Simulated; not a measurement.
# Minibands of NaF/NaH superlattices, part 3 of 4

How do the layer thicknesses change the gap of NaF/NaH? The crystals are NaF rock salt(001) and NaH rock salt(001), on a common net of side 3.323 Å (+0.0 % and -2.9 % against typed lattice constants near PBE's). Layer spacings come from each crystal relaxed along the normal on that net, and the joins take the mean spacing. The stacks are then relaxed. The first steps treat the bulk crystals alone. r2SCAN has lattice constants of its own, so the true strain differs.

r2SCAN DFT, plane waves, PAW files (the session's first sound run).

So far, gap on path (eV): step 3 (the bulk crystal and its band edges, strain -0.0001, crystal NaF rock salt(001)) 7.07; step 5 (the bulk crystal and its band edges, strain -0.029, crystal NaH rock salt(001)) 4.43.

### 7. Band edges of the superlattice, atomic layers of each crystal 4×4, k-mesh 8×8×2

The band edges of this cell are searched, off the mesh as well. The next step's energy window follows from its gap.

Contents of input.yaml:

```yaml
crystal:
  lattice:
    - [3.323, 0.0, 0.0]
    - [0.0, 3.323, 0.0]
    - [0.0, 0.0, 18.7921151134]
  atoms:
    - { symbol: F, position: [0.0, 0.0, -0.0004299407] }
    - { symbol: Na, position: [0.5, 0.5, -2.17238e-05] }
    - { symbol: F, position: [0.5, 0.5, 0.1211839651] }
    - { symbol: Na, position: [0.0, 0.0, 0.1210577258] }
    - { symbol: F, position: [0.0, 0.0, 0.24244287] }
    - { symbol: Na, position: [0.5, 0.5, 0.2425691093] }
    - { symbol: F, position: [0.5, 0.5, 0.3640567758] }
    - { symbol: Na, position: [0.0, 0.0, 0.3636485589] }
    - { symbol: H, position: [0.0, 0.0, 0.4888332249] }
    - { symbol: Na, position: [0.5, 0.5, 0.4878832262] }
    - { symbol: H, position: [0.5, 0.5, 0.6171743497] }
    - { symbol: Na, position: [0.0, 0.0, 0.6172817384] }
    - { symbol: H, position: [0.0, 0.0, 0.7464524854] }
    - { symbol: Na, position: [0.5, 0.5, 0.7463450967] }
    - { symbol: H, position: [0.5, 0.5, 0.8747936102] }
    - { symbol: Na, position: [0.0, 0.0, 0.8757436089] }
kpoints:
  mp_grid: { grid: [8, 8, 2] }
  band_path: { path: [VBM, CBM], npoints: 24 }
scf:
  occupations: { method: fixed }
  max_iter: 120
hamiltonian:
  xc: r2scan
output:
  eigenvalues: true
  write_potential: true
  write_density: true
  volumetric_format: npy
  elf: true
```

Launch:

```bash
$ dft run input.yaml --threads 4 --pin off --max-ram 10240MiB --backend cpu --events-out ev --progress --plain --runs-dir out
```

Numbers of over 12 decimals in the logs are rounded to 6 here.

What it wrote:

```text
[...]
Crystal: 16 atoms, lattice volume = 207.509 Å³
Basis set: ecut = 500 eV, 5245 PW (Γ), exchange–correlation on 100×100×576 points (64 copies of the dense FFT grid, shifted against one another)
Bands: 68, of which v1, the nominal top of the filled ones, is band 52 counted from 1 (51 counted from 0)
Symmetry: 16 space group operations
[...]
k-points: 30 of 128
[...]
SCF iter   1: F=—  HF=-15225.836943 eV  |F-HF|=—  |Δ(HF+E_count)|=         —  Δρ=8.72e-3  dr2=9.04e-2  dr2_τ=1.10e-1  ethr=1.77e-3  ⟨swp⟩=4.8  Hψ=6111  notcnv=0  defer=407
[...]
SCF iter   7: F=-15225.962286 eV  HF=-15225.962286 eV  |F-HF|=2.76e-9  |Δ(HF+E_count)|=   5.40e-8  Δρ=3.00e-6  dr2=1.13e-8  dr2_τ=1.40e-9  ethr=9.62e-11  ⟨swp⟩=11.3  Hψ=9416  notcnv=0
SCF 1 converged in 7 iterations: F = -15225.962286 eV  dr2 = 1.13e-8
[...]
SCF converged after 7 iterations
Free energy (F): -15225.962286 eV
[...]
Internal energy: -15225.962286 eV  (E = F + TS)
E sigma→0 (E₀):  -15225.962286 eV
Fermi energy:    2.081997 eV
[...]
--- Band table (eV; the first three rows and the last of 30) ---
  k-point 0: bands = [... 48 lower, -1.1271, -0.5320, 0.3829, 1.3558, 6.2616, 7.2071, 7.5477, 9.3863, ... 12 higher]
  k-point 1: bands = [... 48 lower, -1.1271, -0.5601, 0.3951, 1.3514, 6.3363, 6.8777, 8.2889, 8.3512, ... 12 higher]
  k-point 2: bands = [... 48 lower, -1.0797, -0.3865, 0.5246, 1.4491, 6.5847, 7.4283, 7.7260, 9.3599, ... 12 higher]
  k-point 29: bands = [... 48 lower, 1.9865, 1.9865, 2.0820, 2.0820, 7.7605, 7.7605, 8.4552, 8.4552, ... 12 higher]
```

Run time: 39 s. Hardware: 4 threads of Arm Neoverse V2, shared host; peak memory 1.2 GiB.

This step gave:

```yaml
gap_on_the_k_mesh: 4.180 eV
gap_on_path: 4.180 eV, by band count; negative where bands overlap
edge_places_on_path: 0, 1.337 1/A along the path
```

Electronic bands along the path, in eV, zero at the Fermi level (highest filled level under fixed occupations); v1 is the highest filled band, c1 the lowest empty one:

| point | v4 | v3 | v2 | v1 | c1 | c2 | c3 | c4 |
| --- | --- | --- | --- | --- | --- | --- | --- | --- |
| VBM | -0.10 | -0.10 | 0.00 | 0.00 | 5.68 | 5.68 | 6.37 | 6.37 |
| CBM | -3.21 | -2.61 | -1.70 | -0.73 | 4.18 | 5.13 | 5.47 | 7.30 |

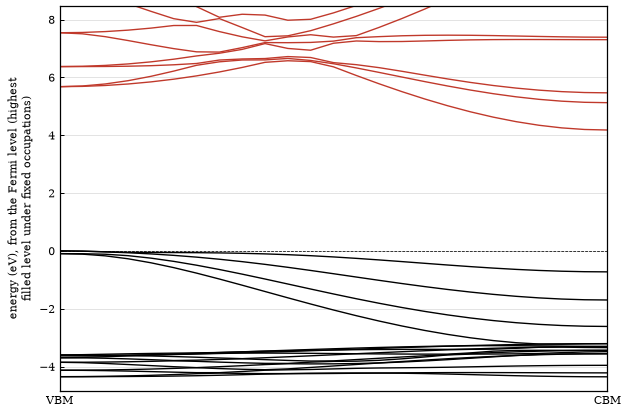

Electronic bands along the path; lines of filled and empty bands in two colours.

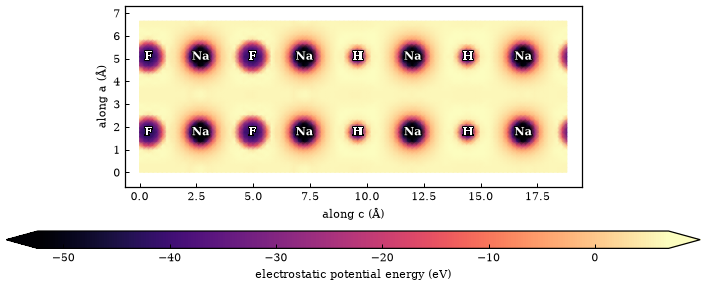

Electrostatic potential energy in the ca plane at fractional y = 0.000, with atoms of F and Na and H within 0.2 Å of it. With pseudopotentials it is smooth inside the atoms' cores, unlike the true potential. The map starts off the cell's origin, so that atoms lie inside it.

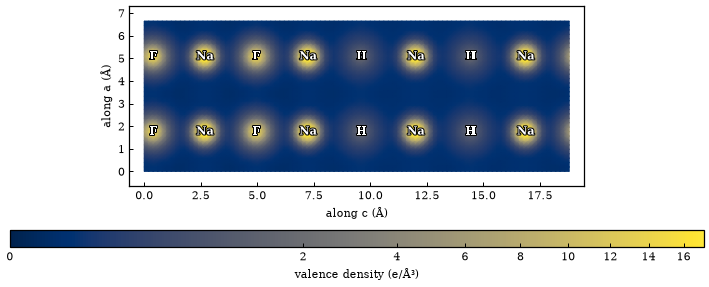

Valence density in the ca plane at fractional y = 0.000, with atoms of F and Na and H within 0.2 Å of it. It is the smooth field of the valence electrons, not physical close to the nuclei. The map starts off the cell's origin, so that atoms lie inside it. The colour scale is stretched toward low values.

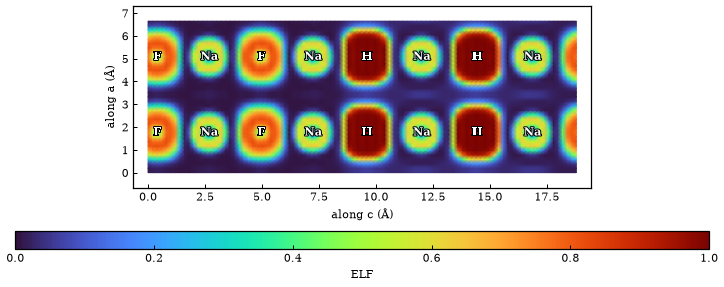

ELF in the ca plane at fractional y = 0.000, with atoms of F and Na and H within 0.2 Å of it. It is the smooth field of the valence electrons, not physical close to the nuclei. The map starts off the cell's origin, so that atoms lie inside it.

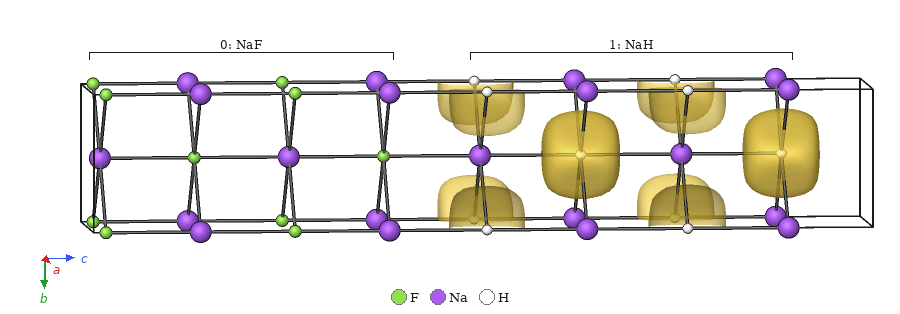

Surface of ELF = 0.85.

The searched edges give 4.18 eV, as on the mesh.

### 8. Minibands and complex bands along the stacking, atomic layers of each crystal 4×4, k-mesh 8×8×2

This step: r2SCAN DFT, plane waves, PAW files; complex bands by layer matching along the plane's normal.

The whole cell is now the period, so open channels are minibands and Im kz is the decay through the stack.

Changes to input.yaml since step 7:

```diff
@@ -24,3 +24,2 @@
   mp_grid: { grid: [8, 8, 2] }
-  band_path: { path: [VBM, CBM], npoints: 24 }
 scf:
@@ -32,5 +31,6 @@
   eigenvalues: true
-  write_potential: true
-  write_density: true
-  volumetric_format: npy
-  elf: true
+  transmission:
+    leads: [[0, 0]]
+    kpoints: [[0.0, 0.0], [-0.5, -0.5]]
+    e_range: [-1.5, 5.68]
+    de: 0.1
```

What it wrote:

```text
[...]
Crystal: 16 atoms, lattice volume = 207.509 Å³
Basis set: ecut = 500 eV, 5245 PW (Γ), exchange–correlation on 100×100×576 points (64 copies of the dense FFT grid, shifted against one another)
Bands: 68, of which v1, the nominal top of the filled ones, is band 52 counted from 1 (51 counted from 0)
Symmetry: 16 space group operations
[...]
k-points: 30 of 128
[...]
SCF iter   1: F=—  HF=-15225.836943 eV  |F-HF|=—  |Δ(HF+E_count)|=         —  Δρ=8.72e-3  dr2=9.04e-2  dr2_τ=1.10e-1  ethr=1.77e-3  ⟨swp⟩=4.8  Hψ=6111  notcnv=0  defer=407
[...]
SCF iter   7: F=-15225.962286 eV  HF=-15225.962286 eV  |F-HF|=2.76e-9  |Δ(HF+E_count)|=   5.40e-8  Δρ=3.00e-6  dr2=1.13e-8  dr2_τ=1.40e-9  ethr=9.62e-11  ⟨swp⟩=11.3  Hψ=9416  notcnv=0
SCF 1 converged in 7 iterations: F = -15225.962286 eV  dr2 = 1.13e-8
[...]
transmission: 26 of 52 steps passed
transmission: 52 of 52 steps passed
SCF converged after 7 iterations
Free energy (F): -15225.962286 eV
[...]
Internal energy: -15225.962286 eV  (E = F + TS)
E sigma→0 (E₀):  -15225.962286 eV
Fermi energy:    2.081997 eV
[...]
--- Band table (eV; the first three rows and the last of 30) ---
  k-point 0: bands = [... 48 lower, -1.1271, -0.5320, 0.3829, 1.3558, 6.2616, 7.2071, 7.5477, 9.3863, ... 12 higher]
  k-point 1: bands = [... 48 lower, -1.1271, -0.5601, 0.3951, 1.3514, 6.3363, 6.8777, 8.2889, 8.3512, ... 12 higher]
  k-point 2: bands = [... 48 lower, -1.0797, -0.3865, 0.5246, 1.4491, 6.5847, 7.4283, 7.7260, 9.3599, ... 12 higher]
  k-point 29: bands = [... 48 lower, 1.9865, 1.9865, 2.0820, 2.0820, 7.7605, 7.7605, 8.4552, 8.4552, ... 12 higher]
--- Transmission ---
  basis      : 113 plane waves across, 26 finite elements along
  points     : 2, as listed
  energies   : 72 from -1.500000 to 5.600000 eV about the Fermi level, 0.100000 eV apart; the leads are filled to 2.089790 eV, and channels, transmission and decay are at 2.100000 eV
  crystal 0  : H4Na8F4, at the sites [0, 0], period 18.7921 Å: whole cells are its period
    offset         : up to 0.0000 Å between an atom of the period and one for which it stands
    channels       : 0.000000e0 a spin
    conductance    : none, the energies end too early or step too widely for 300 K: set another output.transmission.e_range or a lower de, or, where they end at an eighth of basis.ecutwfc, a higher one
    slowest decay  : 0.4080 /Å at (0.0000, 0.0000)
```

Elapsed: 16 s, on 4 threads; peak memory 1.2 GiB.

This step gave:

| Property | Result |
| --- | --- |
| decay constant at the filling level, zone centre | 0.4080 Å⁻¹ |
| decay constant at the filling level, slowest listed point | 0.408 Å⁻¹ |

Lower lead, k parallel (0, 0); values up to 0.95901 1/Å, a degenerate pair printed once or twice; energies at which all values exceed this have no row. Im kz of the slowest decaying states against energy, zero at the highest filled level on the SCF mesh:

| energy (eV) | Im kz of the slowest decaying states (Å⁻¹) |
| --- | --- |
| -1.500 | 0.226 |
| -1.000 | 0.267 |
| -0.500 | 0.300 |
| 0.000 | 0.382 |
| 0.500 | 0.416 |
| 1.000 | 0.429 |
| 1.500 | 0.427 |
| 2.000 | 0.412 |
| 2.500 | 0.385 |
| 3.000 | 0.342 |
| 3.500 | 0.277 |
| 4.000 | 0.160 |
| 4.500 | 0.0921 |
| 5.000 | - |

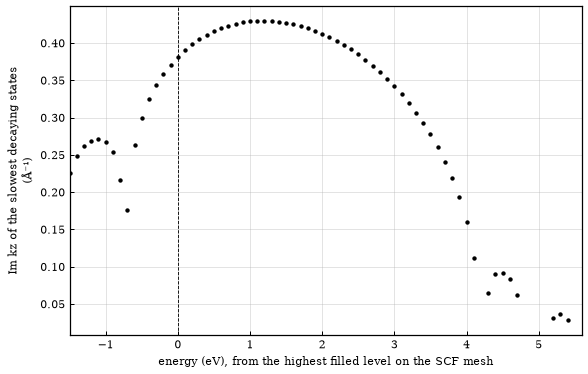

Im kz of the slowest decaying states against energy.

Lower lead, k parallel (-0.5, -0.5); values up to 0.95901 1/Å, a degenerate pair printed once or twice; energies at which all values exceed this have no row. The Im kz of the slowest decaying states by energy, zero at the highest filled level on the SCF mesh:

| energy (eV) | decay 1 (Å⁻¹) | decay 2 (Å⁻¹) | decay 3 (Å⁻¹) |
| --- | --- | --- | --- |
| -1.500 | 0.813 | - | - |
| -1.000 | 0.772 | - | - |
| -0.500 | 0.691 | - | - |
| 0.000 | 0.175 | 0.177 | - |
| 0.500 | 0.700 | - | - |
| 1.000 | 0.760 | - | - |
| 1.500 | 0.789 | - | - |
| 2.000 | 0.804 | - | - |
| 2.500 | 0.811 | - | - |
| 3.000 | 0.811 | - | - |
| 3.500 | 0.806 | 0.920 | - |
| 4.000 | 0.797 | 0.865 | - |
| 4.500 | 0.783 | 0.800 | - |
| 5.000 | 0.718 | 0.766 | - |
| 5.500 | 0.582 | 0.745 | - |

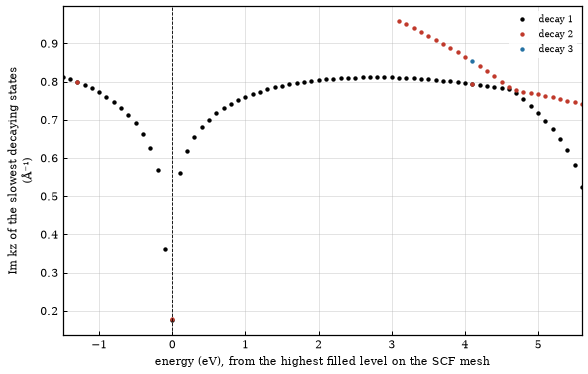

Im kz of the slowest decaying states, plotted against energy.

At +2.10 eV, the grid energy nearest the filling level (the middle of the gap on the SCF mesh), the slowest state at the listed wavevectors decays with κ = 0.408 Å⁻¹, its amplitude falling by e over 2.5 Å.

### 9. Relaxing the interfaces, stack NaF 1 / NaH 1, atomic layers of each crystal 1×1

This step: r2SCAN DFT, plane waves, PAW files.

System of this step: NaF (1) / NaH (1). The cell holds 4 atoms: 1 F, 2 Na and 1 H. Cell: a = 3.323 Å, b = 3.323 Å, c = 4.698 Å, α = 90.0°, β = 90.0°, γ = 90.0°. Regions: 0: NaF, 2 atoms (1 F and 1 Na); 1: NaH, 2 atoms (1 H and 1 Na). The structure's axis is c.

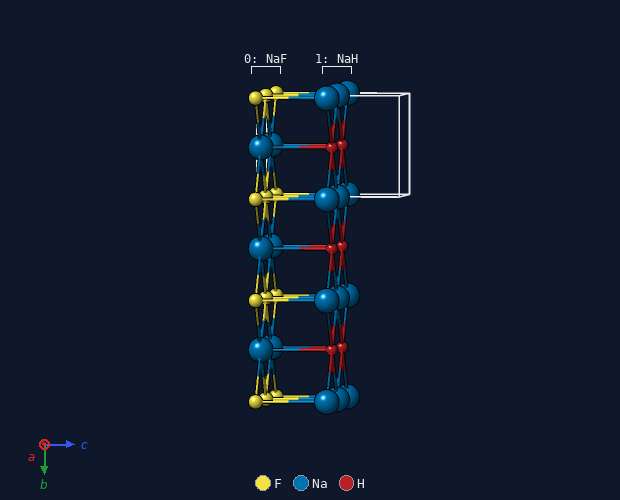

The cell of this step (fluorine yellow, sodium blue, hydrogen red). 2×3×1 cells are drawn. Some periodic images of atoms are drawn too.

The stack is relaxed at a fixed cell, since the spacings at the joins were only estimated. The total length stays as laid.

Contents of input.yaml:

```yaml
crystal:
  lattice:
    - [3.323, 0.0, 0.0]
    - [0.0, 3.323, 0.0]
    - [0.0, 0.0, 4.6980287784]
  atoms:
    - { symbol: F, position: [0.0, 0.0, 0.0] }
    - { symbol: Na, position: [0.5, 0.5, 0.0] }
    - { symbol: H, position: [0.5, 0.5, 0.5] }
    - { symbol: Na, position: [0.0, 0.0, 0.5] }
kpoints:
  mp_grid: { grid: [8, 8, 6] }
scf:
  occupations: { method: fixed }
  max_iter: 120
hamiltonian:
  xc: r2scan
output:
  eigenvalues: false
  forces: true
relax:
  f_tol: 0.02
  max_steps: 40
```

What it wrote:

```text
[...]
Crystal: 4 atoms, lattice volume = 51.877 Å³
Basis set: ecut = 500 eV, 1297 PW (Γ), exchange–correlation on 100×100×144 points (64 copies of the dense FFT grid, shifted against one another)
Bands: 17, of which v1, the nominal top of the filled ones, is band 13 counted from 1 (12 counted from 0)
Symmetry: 16 space group operations
[...]
k-points: 60 of 384
[...]
SCF iter   1: F=—  HF=-3806.440646 eV  |F-HF|=—  |Δ(HF+E_count)|=         —  Δρ=8.84e-3  dr2=2.27e-2  dr2_τ=2.61e-2  ethr=1.77e-3  ⟨swp⟩=4.0  Hψ=4147  notcnv=0  defer=97
[...]
SCF iter   6: F=-3806.471085 eV  HF=-3806.471085 eV  |F-HF|=2.34e-8  |Δ(HF+E_count)|=   1.08e-6  Δρ=9.17e-6  dr2=1.18e-8  dr2_τ=5.42e-9  ethr=3.85e-10  ⟨swp⟩=4.0  Hψ=3532  notcnv=0
SCF 1 converged in 6 iterations: F = -3806.471085 eV  dr2 = 1.18e-8
[...]
relax step   1: F+E_penalty+E_count = -3806.47108535 eV  Δ(F+E_penalty+E_count) = +0.000e0 eV  max|allowed force component| = 3.525e-28 eV/Å  Δτ_max = 0.0000 Å  (6 SCF iters, accepted)
[...]
SCF iter   2: F=-3806.471085 eV  HF=-3806.471085 eV  |F-HF|=6.94e-9  |Δ(HF+E_count)|=   1.83e-8  Δρ=4.71e-6  dr2=3.12e-9  dr2_τ=1.37e-9  ethr=4.55e-11  ⟨swp⟩=3.0  Hψ=2820  notcnv=0
SCF 2 converged in 2 iterations: F = -3806.471085 eV  dr2 = 3.12e-9
SCF converged after 2 iterations
Free energy (F): -3806.471085 eV
[...]
Internal energy: -3806.471085 eV  (E = F + TS)
E sigma→0 (E₀):  -3806.471085 eV
Fermi energy:    2.059391 eV
[...]
--- Relaxed structure (1 steps of the walk, 1 accepted, 0 SCFs on fresh bases) ---
  F+E_penalty+E_count = -3806.47108535 eV   max|allowed force component| = 3.525e-28 eV/Å
  atoms:
    - { symbol: F, position: [0.0, 0.0, 0.0] }
    - { symbol: Na, position: [0.500000, 0.500000, 0.0] }
    - { symbol: H, position: [0.500000, 0.500000, 0.500000] }
    - { symbol: Na, position: [0.0, 0.0, 0.500000] }
[...]
```

Elapsed: 1.9 s, on 4 threads; peak memory 0.46 GiB.

The forces vanish from the start, and no atom moves.

This step gave:

```yaml
free_energy: -3806.4711 eV
fermi_energy: 2.059 eV
```

The largest force component on a free atom ends at 3.5e-28 eV/Å.

### 10. Band edges of the superlattice, atomic layers of each crystal 1×1, k-mesh 8×8×6

Another period, with its own band edges.

input.yaml, the sections that differ from step 9:

```yaml
kpoints:
  mp_grid: { grid: [8, 8, 6] }
  band_path: { path: [VBM, CBM], npoints: 24 }
output:
  eigenvalues: true
  write_potential: true
  write_density: true
  volumetric_format: npy
# crystal, scf, hamiltonian: as in step 9
# relax: removed
```

What it wrote:

```text
[...]
Crystal: 4 atoms, lattice volume = 51.877 Å³
Basis set: ecut = 500 eV, 1297 PW (Γ), exchange–correlation on 100×100×144 points (64 copies of the dense FFT grid, shifted against one another)
Bands: 17, of which v1, the nominal top of the filled ones, is band 13 counted from 1 (12 counted from 0)
Symmetry: 16 space group operations
[...]
k-points: 60 of 384
[...]
SCF iter   1: F=—  HF=-3806.440646 eV  |F-HF|=—  |Δ(HF+E_count)|=         —  Δρ=8.84e-3  dr2=2.27e-2  dr2_τ=2.61e-2  ethr=1.77e-3  ⟨swp⟩=4.0  Hψ=4147  notcnv=0  defer=97
[...]
SCF iter   6: F=-3806.471085 eV  HF=-3806.471085 eV  |F-HF|=2.36e-8  |Δ(HF+E_count)|=   1.08e-6  Δρ=9.07e-6  dr2=1.16e-8  dr2_τ=5.38e-9  ethr=3.85e-10  ⟨swp⟩=4.6  Hψ=3553  notcnv=0
SCF 1 converged in 6 iterations: F = -3806.471085 eV  dr2 = 1.16e-8
[...]
SCF converged after 6 iterations
Free energy (F): -3806.471085 eV
[...]
Internal energy: -3806.471085 eV  (E = F + TS)
E sigma→0 (E₀):  -3806.471085 eV
Fermi energy:    2.059400 eV
[...]
--- Band table (eV; the first three rows and the last of 60) ---
  k-point 0: bands = [... 9 lower, -1.6808, -1.2019, -1.2019, -0.4316, 9.4630, 9.6308, 13.0518, 15.5513]
  k-point 1: bands = [... 9 lower, -1.8657, -1.2027, -1.2027, -0.1564, 7.9423, 11.2996, 13.2414, 15.5176]
  k-point 2: bands = [... 9 lower, -2.1288, -1.2040, -1.2040, 0.3150, 6.7520, 12.8157, 13.8067, 15.3498]
  k-point 59: bands = [... 9 lower, -1.8243, -1.8243, -1.5325, 2.0594, 8.8731, 8.8731, 11.6857, 12.8689]
```

It took 3.2 s on 4 threads; peak memory 0.42 GiB; 12 s of CPU time.

This step gave:

| Quantity | Value |
| --- | --- |
| gap on the k-mesh | 4.229 eV |
| gap on path | 4.229 eV, by band count; negative where bands overlap |

Electronic bands along the path, in eV, zero at the Fermi level (highest filled level under fixed occupations); v1 is the highest filled band, c1 the lowest empty one:

| point | v4 | v3 | v2 | v1 | c1 | c2 | c3 |
| --- | --- | --- | --- | --- | --- | --- | --- |
| VBM | -3.88 | -3.88 | -3.59 | 0.00 | 6.81 | 6.81 | 9.63 |
| CBM | -4.29 | -3.26 | -3.26 | -1.52 | 4.23 | 11.39 | 12.54 |

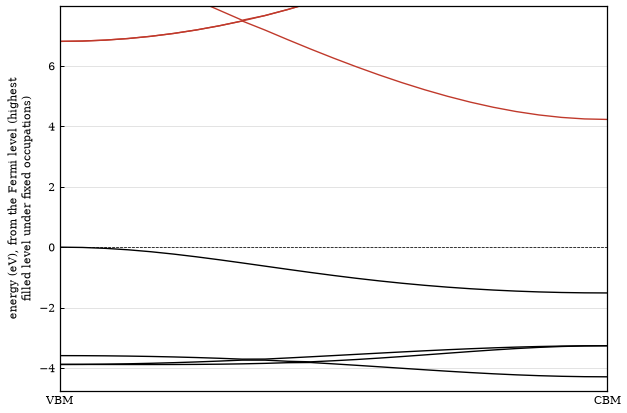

Electronic bands along the path; lines of filled and empty bands in two colours.

The searched edges give 4.23 eV, as on the mesh.

[end of part 3 of 4]

[Logs are printed without paths, hosts, clocks, repeated set-up lines and the standing remarks that a program may print on its own settings, such as how far it seeks lower states.]

[Hosts, paths, dates, database ids (printed as entryN), source tags and the programs' standing remarks are cut or masked in the printed files.]
